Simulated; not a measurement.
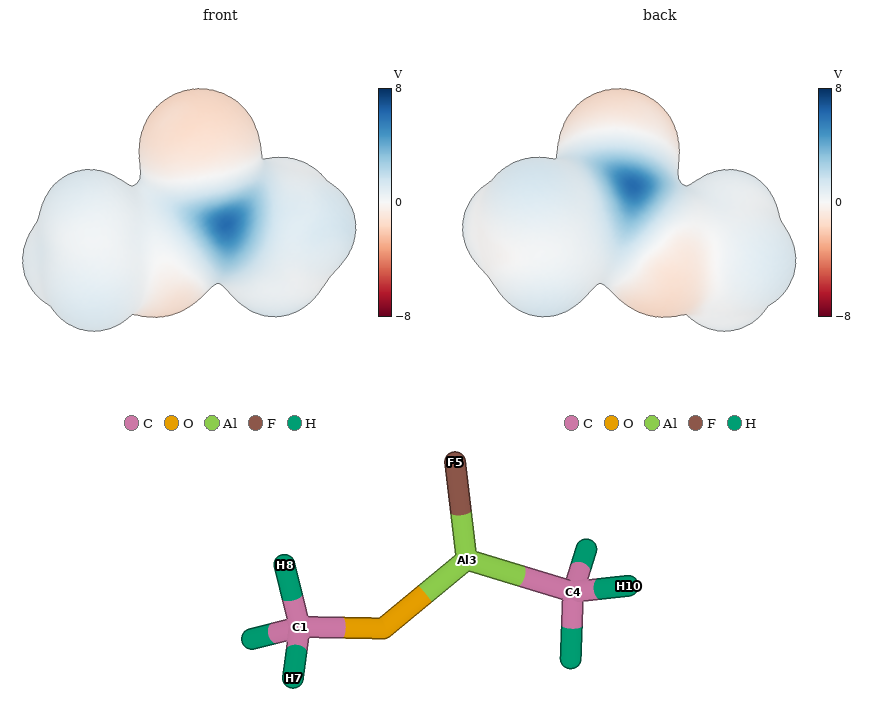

C₂H₆AlFO (SMILES C[O][Al]([CH3])[F]). The electrostatic potential painted on the density surface at 0.004 e/bohr³, seen from the front and from behind; the colour scale runs from red (negative) to blue (positive). The bare structure is drawn below in the same view.

Geometry: PBE0-D4/def2-TZVP.

Theory: RKS PBE0-D4/def2-TZVPP.

Input file:

```
crystal:
  periodic: [false, false, false]
  atoms:
    - {symbol: C, position_ang: [-1.898037, 1.184575, -0.261317]}
    - {symbol: O, position_ang: [-0.945301, 0.193934, -0.003919]}
    - {symbol: Al, position_ang: [0.726557, 0.070114, -0.063698]}
    - {symbol: C, position_ang: [1.633346, -1.568929, 0.399671]}
    - {symbol: F, position_ang: [1.585706, 1.402572, -0.534757]}
    - {symbol: H, position_ang: [-2.585332, 0.849055, -1.044794]}
    - {symbol: H, position_ang: [-2.487098, 1.381488, 0.640355]}
    - {symbol: H, position_ang: [-1.444463, 2.128079, -0.585872]}
    - {symbol: H, position_ang: [2.210456, -1.948218, -0.448244]}
    - {symbol: H, position_ang: [2.341786, -1.406422, 1.216559]}
    - {symbol: H, position_ang: [0.927778, -2.343147, 0.706416]}
basis:
  gaussian: {orbitals: def2-TZVPP}
hamiltonian: {xc: pbe0, dispersion: d4}
output: {orbitals: {seedname: orbitals}}
```

Launched as:

```sh
dft run in.yaml --threads 4 --pin off --events-out ev --progress --plain --max-ram 10444MiB
```

Question: Where is the surface potential most negative and most positive?

Answer: The most negative region (about −1.5 V, or −35 kcal/mol for a unit charge) lies over F5, the most positive (about +5.8 V, or +134 kcal/mol for a unit charge) over Al3.

Timing: the PBE0-D4/def2-TZVPP single point behind this (11 atoms in its input) took 1.9 s of wall time on 4 threads of Arm Neoverse V2. The host was shared, and the program was a development build.
